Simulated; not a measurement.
**Run report: F, single-point calculation**

System: F (1 atom in the cell).
Method: DFT, PBEsol, all-electron LAPW.

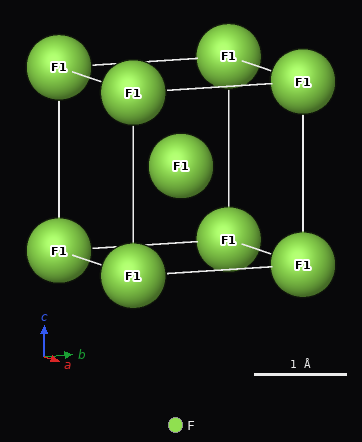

**Figure 1.** The structure (ball-and-stick view of the cell 2 times as large as that of the calculation, set on its symmetry axes, seen slightly off an axis; atoms are numbered from 1 in the order of the input). An atom can appear more than once, as a periodic image.

Input
```yaml
crystal:
  lattice:
    - [-1.013036161, 1.013036161, 1.013036161]
    - [1.013036161, -1.013036161, 1.013036161]
    - [1.013036161, 1.013036161, -1.013036161]
  atoms:
    - { symbol: F, position: [0.0, 0.0, 0.0] }
kpoints:
  mp_grid: { grid: [20, 20, 20] }
  band_path:
    path:
      - [0.0, 0.0, 0.0]
      - [0.5, -0.5, 0.5]
      - [0.0, 0.0, 0.5]
      - [0.0, 0.0, 0.0]
      - [0.25, 0.25, 0.25]
      - [0.5, -0.5, 0.5]
      - [0.25, 0.25, 0.25]
      - [0.0, 0.0, 0.5]
    npoints: 8
scf:
  max_iter: 100
hamiltonian:
  xc: pbesol
  pseudopotentials: { kind: all_electron, lapw: { basis_error: 0.001 } }
output:
  forces: true
  stress: true
  eigenvalues: true
  populations: true
```

Run on 1 thread of AMD EPYC (Zen 5), 32 GiB of memory available, shared host.

Run as:
```bash
dft run input.yaml --threads 1 --pin off --max-ram 2048MiB --backend cpu --events-out ev --progress --plain --runs-dir out
```

Output
```
Error: YAML parse error: `scf.occupations.method` is required: fixed only where the cell keeps a band gap throughout the run, explicit beside scf.occupations.values (under evaluate: without them), else a smearing such as fermi_dirac (scf.occupations.width is optional; its entry in the input reference gives the default)
```

Outcome

| quantity | value |
| --- | --- |
| outcome | refused by the program |
| space group (tolerance 0.01 Å) | Im-3m (229) |

The input was spoiled on purpose: no occupation method (`scf.occupations`). The program refused the input: “YAML parse error: `scf.occupations.method` is required: fixed only where the cell keeps a band gap throughout the run, explicit beside scf.occupations.values (under evaluate: without them), else a smearing such as fermi_dirac (scf.occupations.width is optional; its entry in the input reference gives the default)”

The run behind this lasted 0.02 s of wall time on one thread of AMD EPYC 9R45 (Zen 5). The machine was shared, so the time is rough. The program was a development build.
